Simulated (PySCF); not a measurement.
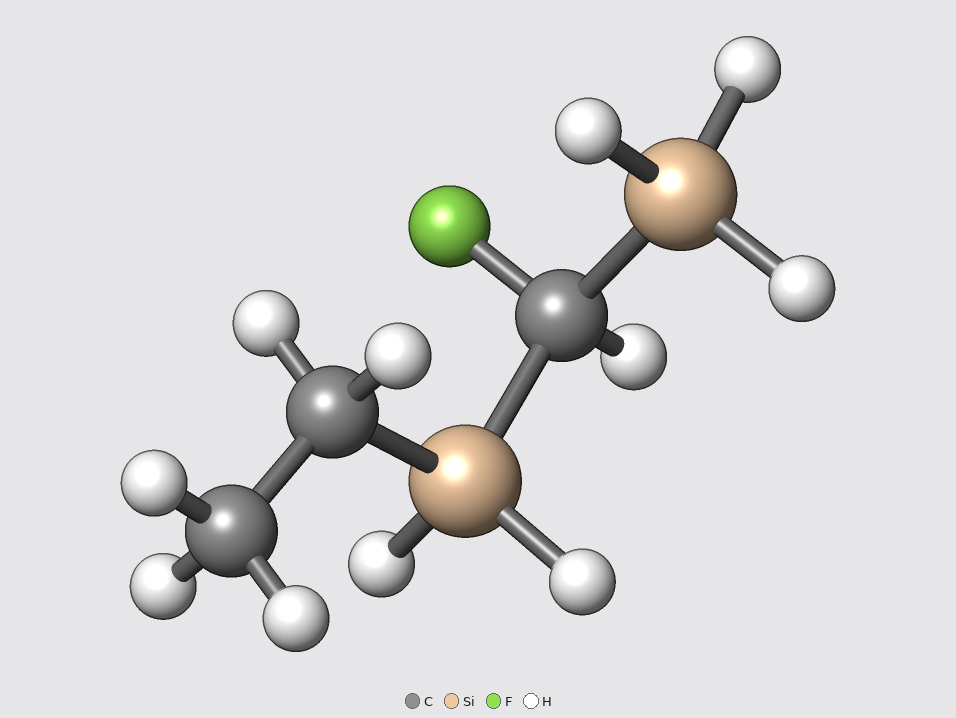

Figure drawn from computed geometries.

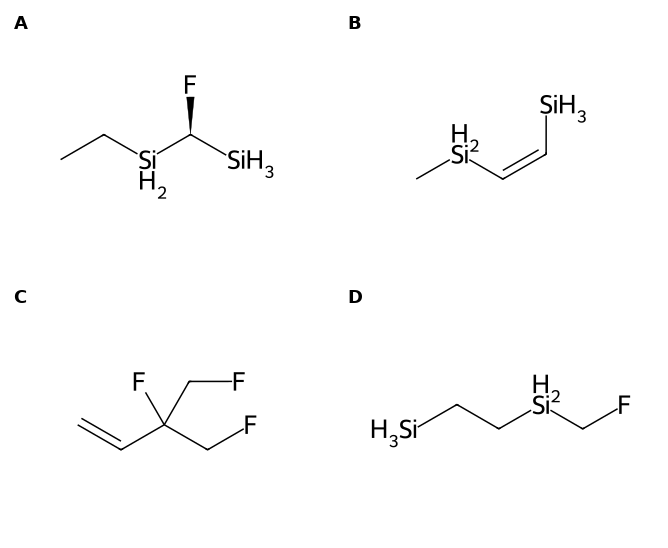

Question: Which structural formula matches the 3D model?

Answer: A, `CC[SiH2][C@@H](F)[SiH3]`.

Time and hardware: 4 timed runs behind this (inputs of 15 to 17 atoms) took 37 s to 1.8 min of wall time each, on one thread (processor not recorded).
